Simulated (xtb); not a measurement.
## Geometry relaxation of C$_{3}$H$_{8}$PSi (part 1 of 5)

The run: geometry relaxation of C$_{3}$H$_{8}$PSi, multiplicity 2, SMILES [CH]=CC[SiH2]P. Method and program: GFN2-xTB (xtb 6.7.1).

The geometry comes from this level: GFN2-xTB.

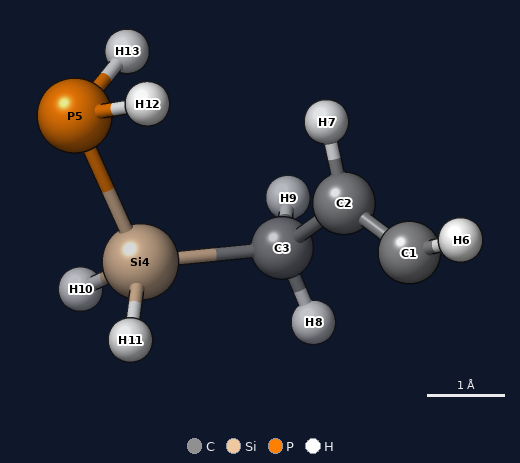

*The input geometry (ball-and-stick view, seen at a tilt; atoms are numbered from 1 in the order of the input).*

Bond lengths as drawn: C–C 1.29 to 1.50 Å, C–H 1.06 to 1.10 Å, C–Si 1.92 Å, H–P 1.38 Å, H–Si 1.46 to 1.47 Å and P–Si 2.25 Å.

The input (start.xyz):
```
13

C     -2.266780    -0.850410     0.507830
C     -1.088060    -0.386210     0.755490
C      0.208160    -1.039310     0.377910
Si     1.066660    -0.094180    -1.056220
P      1.268130     2.101570    -0.632630
H     -3.289610    -0.602440     0.658500
H     -0.943950     0.583280     1.258890
H      0.026450    -2.072310     0.085500
H      0.868280    -1.051030     1.247730
H      2.420680    -0.628950    -1.236620
H      0.273670    -0.229490    -2.280480
H     -0.078990     2.313870    -0.403310
H      1.535360     1.955610     0.717410
```

File input.inp:
```
$chrg 0
$spin 1
$end
```

Run on 1 thread of Intel Xeon @ 2.90GHz (Ice Lake), 64 GiB of memory available, shared host.

Command:
```bash
xtb start.xyz --gfn 2 -I input.inp --ohess vtight --parallel 1 > xtb.out 2> xtb.err
```

Log:
```
* xtb version 6.7.1
   ID    Z sym.   atoms
    1    6 C      1-3
    2   14 Si     4
    3   15 P      5
    4    1 H      6-13

           -------------------------------------------------
          |                Calculation Setup                |
           -------------------------------------------------

          program call               : xtb start.xyz --gfn 2 -I input.inp --ohess vtight --parallel 1
          coordinate file            : start.xyz
          omp threads                :                     1

           -------------------------------------------------
          |                 G F N 2 - x T B                 |
           -------------------------------------------------

      * Hamiltonian:
        H0-scaling (s, p, d)           1.850000    2.230000    2.230000
        zeta-weighting                 0.500000
      * Dispersion:
        s8                             2.700000
        a1                             0.520000
        a2                             5.000000
        s9                             5.000000
      * Repulsion:
        kExp                           1.500000    1.000000
        rExp                           1.000000
      * Coulomb:
        alpha                          2.000000
        third order                    shell-resolved
        anisotropic                    true
        a3                             3.000000
        a5                             4.000000
        cn-shift                       1.200000
        cn-exp                         4.000000
        max-rad                        5.000000

          ...................................................
          :                      SETUP                      :
          :.................................................:
          :  # basis functions                  40          :
          :  # atomic orbitals                  38          :
          :  # shells                           20          :
          :  # electrons                        29          :
          :  max. iterations                   250          :
          :  Hamiltonian                  GFN2-xTB          :
          :  restarted?                      false          :
          :  GBSA solvation                  false          :
          :  PC potential                    false          :
          :  electronic temp.          300.0000000     K    :
          :  accuracy                    1.0000000          :
          :  -> integral cutoff          0.2500000E+02      :
          :  -> integral neglect         0.1000000E-07      :
          :  -> SCF convergence          0.1000000E-05 Eh   :
          :  -> wf. convergence          0.1000000E-03 e    :
          :  Broyden damping             0.4000000          :
          :  net charge                          0          :
          :  unpaired electrons                  1          :
          ...................................................

 iter      E             dE          RMSdq      gap      omega  full diag
   1    -14.7003900 -0.147004E+02  0.656E+00    2.02       0.0  T
   2    -14.7962740 -0.958840E-01  0.280E+00    2.35       1.0  T
   3    -14.8019137 -0.563961E-02  0.203E+00    3.20       1.0  T
   4    -14.8053530 -0.343935E-02  0.655E-01    2.99       1.0  T
   5    -14.8054004 -0.473587E-04  0.498E-01    3.15       1.0  T
   6    -14.8063205 -0.920138E-03  0.353E-01    3.02       1.0  T
   7    -14.8065897 -0.269211E-03  0.103E-01    3.03       1.0  T
   8    -14.8065942 -0.452770E-05  0.366E-02    3.02       1.0  T
   9    -14.8065944 -0.202087E-06  0.214E-02    3.02       1.3  T
  10    -14.8065946 -0.170785E-06  0.792E-03    3.02       3.5  T
  11    -14.8065948 -0.196507E-06  0.208E-03    3.02      13.4  T
  12    -14.8065948 -0.315141E-08  0.122E-03    3.02      22.8  T
  13    -14.8065948 -0.101229E-08  0.214E-04    3.02     129.5  T
  14    -14.8065948 -0.388152E-10  0.859E-05    3.02     323.0  T

   *** convergence criteria satisfied after 14 iterations ***

         #    Occupation            Energy/Eh            Energy/eV
      -------------------------------------------------------------
         1        2.0000           -0.7452037             -20.2780
       ...           ...                  ...                  ...
         9        2.0000           -0.4616609             -12.5624
        10        2.0000           -0.4442149             -12.0877
        11        2.0000           -0.4404455             -11.9851
        12        2.0000           -0.4320677             -11.7572
        13        2.0000           -0.3943614             -10.7311
        14        2.0000           -0.3805931             -10.3565
        15        1.0000           -0.3203916              -8.7183 (HOMO)
        16                         -0.2094655              -5.6998 (LUMO)
        17                         -0.2036693              -5.5421
        18                         -0.1994862              -5.4283
        19                         -0.1795182              -4.8849
        20                         -0.1621282              -4.4117
       ...                                ...                  ...
        38                          0.9845410              26.7907
      -------------------------------------------------------------
                  HL-Gap            0.1109261 Eh            3.0185 eV
             Fermi-level           -0.3077105 Eh           -8.3732 eV

 SCC (total)                   0 d,  0 h,  0 min,  0.008 sec
 SCC setup                      ...        0 min,  0.000 sec (  0.867%)
 Dispersion                     ...        0 min,  0.000 sec (  0.591%)
 classical contributions        ...        0 min,  0.000 sec (  0.201%)
 integral evaluation            ...        0 min,  0.001 sec ( 14.646%)
 iterations                     ...        0 min,  0.004 sec ( 53.340%)
 molecular gradient             ...        0 min,  0.002 sec ( 29.175%)
 printout                       ...        0 min,  0.000 sec (  1.079%)

         :::::::::::::::::::::::::::::::::::::::::::::::::::::
         ::                     SUMMARY                     ::
         :::::::::::::::::::::::::::::::::::::::::::::::::::::
         :: total energy             -14.602039931503 Eh    ::
         :: gradient norm              0.000546014594 Eh/a0 ::
         :: HOMO-LUMO gap              3.018453619433 eV    ::
         ::.................................................::
         :: SCC energy               -14.806572849144 Eh    ::
         :: -> isotropic ES            0.017096571591 Eh    ::
         :: -> anisotropic ES          0.002219613084 Eh    ::
         :: -> anisotropic XC          0.010375869455 Eh    ::
         :: -> dispersion             -0.009169122720 Eh    ::
         :: repulsion energy           0.204532917641 Eh    ::
         :: add. restraining           0.000000000000 Eh    ::
         :: total charge               0.000000000000 e     ::
         :::::::::::::::::::::::::::::::::::::::::::::::::::::

      -----------------------------------------------------------
     |                   =====================                   |
     |                        A N C O P T                        |
     |                   =====================                   |
     |               Approximate Normal Coordinate               |
     |                Rational Function Optimizer                |
      -----------------------------------------------------------
      -----------------------------------------------------------
     |                   =====================                   |
     |                        A N C O P T                        |
     |                   =====================                   |
     |               Approximate Normal Coordinate               |
     |                Rational Function Optimizer                |
      -----------------------------------------------------------

          ...................................................
          :                      SETUP                      :
          :.................................................:
          :   optimization level         verytight          :
          :   max. optcycles                   260          :
          :   ANC micro-cycles                  20          :
          :   degrees of freedom                33          :
          :.................................................:
          :   RF solver                   davidson          :
          :   write xtbopt.log                true          :
          :   linear?                        false          :
          :   energy convergence         0.1000000E-06 Eh   :
          :   grad. convergence          0.2000000E-03 Eh/α :
          :   maxmium RF displ.          1.0000000          :
          :   Hlow (freq-cutoff)         0.1000000E-01      :
          :   Hmax (freq-cutoff)         5.0000000          :
          :   S6 in model hess.         20.0000000          :
          ...................................................

generating ANC from exact Hessian ...
Using Lindh-Hessian (1995)
 Shifting diagonal of input Hessian by    9.6801049876882178E-003
 Lowest  eigenvalues of input Hessian
    0.000000    0.000000    0.000000    0.000000    0.000000    0.000000
    0.010000    0.010650    0.011236    0.012203    0.012754    0.013583
    0.015435    0.018022    0.022953    0.024329    0.033306    0.039795
 Highest eigenvalues
    0.699581    0.883954    0.956878    1.088428    1.318136    1.999062

........................................................................
.............................. CYCLE    1 ..............................
........................................................................

 iter      E             dE          RMSdq      gap      omega  full diag
   1    -14.8065948 -0.148066E+02  0.360E-05    3.02       0.0  T
   2    -14.8065948 -0.948575E-12  0.203E-05    3.02    1364.3  T
   3    -14.8065948 -0.319744E-13  0.196E-05    3.02    1411.5  T
     SCC iter.                  ...        0 min,  0.001 sec
     gradient                   ...        0 min,  0.002 sec
 * total energy  :   -14.6020399 Eh     change       -0.5339729E-11 Eh
   gradient norm :     0.0005441 Eh/α   predicted     0.0000000E+00 (-100.00%)
   displ. norm   :     0.0173121 α      lambda       -0.2788288E-05
   maximum displ.:     0.0098933 α      in ANC's #1, #5, #7, ...

........................................................................
.............................. CYCLE    2 ..............................
........................................................................

 iter      E             dE          RMSdq      gap      omega  full diag
   1    -14.8063633 -0.148064E+02  0.253E-02    3.02       0.0  T
   2    -14.8063634 -0.102341E-06  0.153E-02    3.02       1.8  T
   3    -14.8063634  0.110261E-07  0.452E-03    3.02       6.1  T
   4    -14.8063635 -0.239578E-07  0.216E-03    3.03      12.9  T
   5    -14.8063635 -0.646305E-08  0.130E-03    3.02      21.4  T
   6    -14.8063635  0.261402E-08  0.717E-04    3.02      38.7  T
   7    -14.8063635 -0.424243E-08  0.234E-04    3.02     118.6  T
     SCC iter.                  ...        0 min,  0.002 sec
     gradient                   ...        0 min,  0.002 sec
 * total energy  :   -14.6020395 Eh     change        0.3832500E-06 Eh
   gradient norm :     0.0007916 Eh/α   predicted    -0.1394041E-05 (-463.74%)
   displ. norm   :     0.0132358 α      lambda       -0.3017095E-05
   maximum displ.:     0.0073187 α      in ANC's #1, #7, #4, ...

........................................................................
.............................. CYCLE    3 ..............................
........................................................................

 iter      E             dE          RMSdq      gap      omega  full diag
   1    -14.8063884 -0.148064E+02  0.193E-02    3.02       0.0  T
   2    -14.8063885 -0.585727E-07  0.119E-02    3.02       2.3  T
   3    -14.8063885 -0.188898E-10  0.335E-03    3.02       8.3  T
   4    -14.8063885 -0.430083E-08  0.173E-03    3.02      16.0  T
   5    -14.8063885 -0.763557E-08  0.808E-04    3.02      34.3  T
   6    -14.8063885  0.175075E-08  0.563E-04    3.02      49.3  T
     SCC iter.                  ...        0 min,  0.002 sec
     gradient                   ...        0 min,  0.002 sec
 * total energy  :   -14.6020422 Eh     change       -0.2680273E-05 Eh
   gradient norm :     0.0004185 Eh/α   predicted    -0.1507632E-05 ( -43.75%)
   displ. norm   :     0.0203175 α      lambda       -0.1994126E-05
   maximum displ.:     0.0145034 α      in ANC's #1, #2, #4, ...

........................................................................
.............................. CYCLE    4 ..............................
........................................................................

 iter      E             dE          RMSdq      gap      omega  full diag
   1    -14.8065686 -0.148066E+02  0.165E-02    3.02       0.0  T
   2    -14.8065687 -0.105139E-06  0.864E-03    3.02       3.2  T
   3    -14.8065687 -0.911823E-08  0.364E-03    3.02       7.6  T
   4    -14.8065687  0.125239E-07  0.213E-03    3.02      13.0  T
   5    -14.8065687 -0.167262E-07  0.133E-03    3.02      20.8  T
   6    -14.8065687 -0.636012E-09  0.588E-04    3.02      47.2  T
   7    -14.8065687 -0.640552E-09  0.277E-04    3.02     100.3  T
     SCC iter.                  ...        0 min,  0.002 sec
     gradient                   ...        0 min,  0.002 sec
 * total energy  :   -14.6020433 Eh     change       -0.1096533E-05 Eh
   gradient norm :     0.0005957 Eh/α   predicted    -0.9964167E-06 (  -9.13%)
   displ. norm   :     0.0238484 α      lambda       -0.1858525E-05
   maximum displ.:     0.0163198 α      in ANC's #1, #2, #4, ...

........................................................................
.............................. CYCLE    5 ..............................
........................................................................
```

The xtb run behind this (13 atoms in its input) took 0.59 s on one thread of Intel Xeon Platinum 8375C (Ice Lake). The machine was shared with other jobs, which can slow a run.
